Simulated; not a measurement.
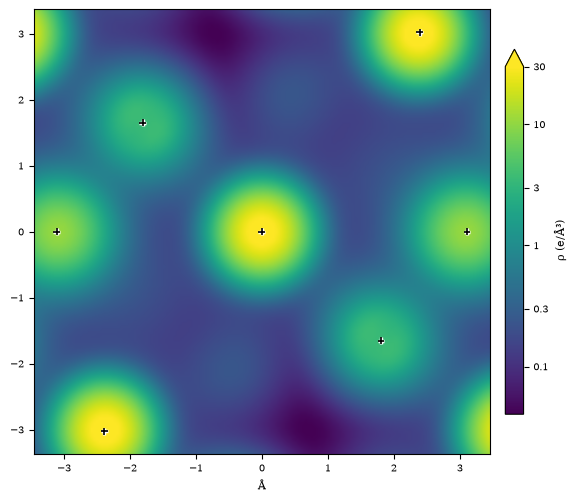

The valence pseudo-density on a plane through atoms (crosses mark nuclei in the plane).

These are results of DFT, PBEsol, plane waves, PAW, not measurements.

Candidates:
A. Tl3SbO4, a = 5.72 Å, b = 5.72 Å, c = 10.91 Å, α = 90.00°, β = 90.00°, γ = 90.00°. Space group I-42m; a cell that goes back to a database of computed crystals (as listed there, or changed since), not necessarily the ambient phase; started from the Li3SbS4-121 prototype, which need not be the ambient phase.
B. Hf2PbN4, a = 5.45 Å, b = 5.45 Å, c = 2.99 Å, α = 90.00°, β = 90.00°, γ = 90.00°. Space group P4/mmm; a cell that goes back to a database of computed crystals (as listed there, or changed since), not necessarily the ambient phase; started from the K2PdCl4-123 prototype, which need not be the ambient phase.

Which system is this?

Candidate B: Hf2PbN4 on the (111) plane of the conventional cell, which holds Hf, Pb and N. Pb–N (2.10 Å): ρ is about 0.79 e/Å³ halfway. Hf–N (2.45 Å): ρ is about 0.37 e/Å³ halfway.

Time and hardware: of two timed runs behind this (PBEsol relaxation; inputs of 7 to 8 atoms), the shorter needed 24 s of wall time and the longer 67 s, on 4 threads of Arm Neoverse V1. The hosts were shared, so the times are rough. The program was a development build.
